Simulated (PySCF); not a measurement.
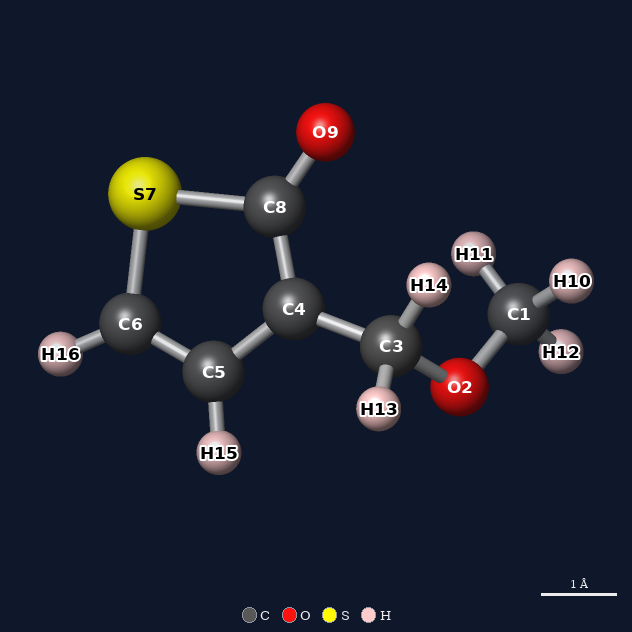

Orthographic view with a scale bar. The species has charge −1 and is a spin singlet. Geometry: an image of a reaction path computed with GFN2-xTB, not a minimum.

Write Cartesian coordinates in Å in the frame of the picture: x to the right, y up, z towards the viewer, origin at the mean of the atomic positions.

```xyz
16
C6H7O2S
C    2.38  -0.05  -0.70
O    1.59  -1.02  -0.08
C    0.68  -0.47   0.89
C   -0.62   0.03   0.35
C   -1.69  -0.82  -0.02
C   -2.80  -0.17  -0.44
S   -2.61   1.56  -0.39
C   -0.88   1.39   0.24
O   -0.20   2.38   0.50
H    3.09   0.40   0.02
H    1.78   0.76  -1.13
H    2.95  -0.55  -1.49
H    0.51  -1.31   1.58
H    1.18   0.34   1.42
H   -1.62  -1.89   0.03
H   -3.74  -0.58  -0.78
```

The PBE0/pcSseg-1 NMR shielding run behind this (16 atoms in its input) needed 71 s of wall time on one thread of Intel Xeon at 2.5 GHz, with a peak memory of 0.92 GiB. The host was shared, so the time is rough.
